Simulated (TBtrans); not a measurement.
# Methoxybenzenedithiol between adatoms on two Pt(111) faces, 3 x 3 cell: one junction, two ways to compute it

The conductance of methoxybenzenedithiol between adatoms on two Pt(111) faces, 3 x 3 cell, counted for one cell of the surface net, at zero bias, for electrons of each energy, on one geometry (PBE, SIESTA), by DZP basis; SZP basis. SZ, SZP and DZP are atomic-orbital bases of growing size. The atoms stand where they were built, without relaxation. Spin–orbit coupling is left out. Both spins are treated alike.

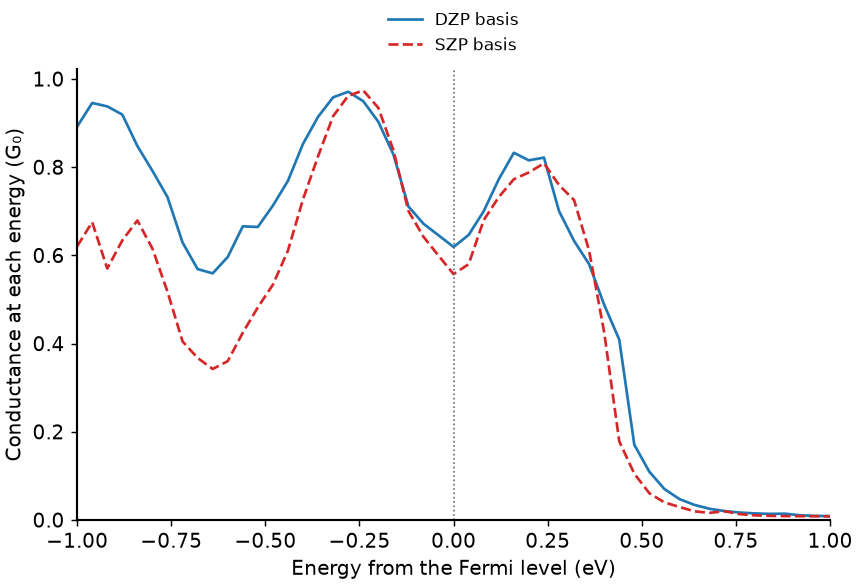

| run | conductance at the Fermi level (G₀ = 2e²/h) |
| --- | --- |
| DZP basis | 0.619 |
| SZP basis | 0.558 |

At the Fermi level the conductances lie within 12 % of each other. Over the whole window the curves differ from the first one by 0.14 (root mean square). The largest difference from the first one anywhere in the window is 0.37 G₀.

Measured cost of this study's runs, whether or not they are used above (TBtrans, transmission, PBE, H6Pt74C7S2O, 90 atoms, k-mesh 4×4×2, transverse mesh 4×4), all on 8 MPI ranks of Arm Neoverse V2, shared host:

| basis | wall time |
| --- | --- |
| DZP | 13 min |
| SZP | 4.4 min |

Each time is that of one step. Some steps read the files of earlier runs, which need not all be listed here.
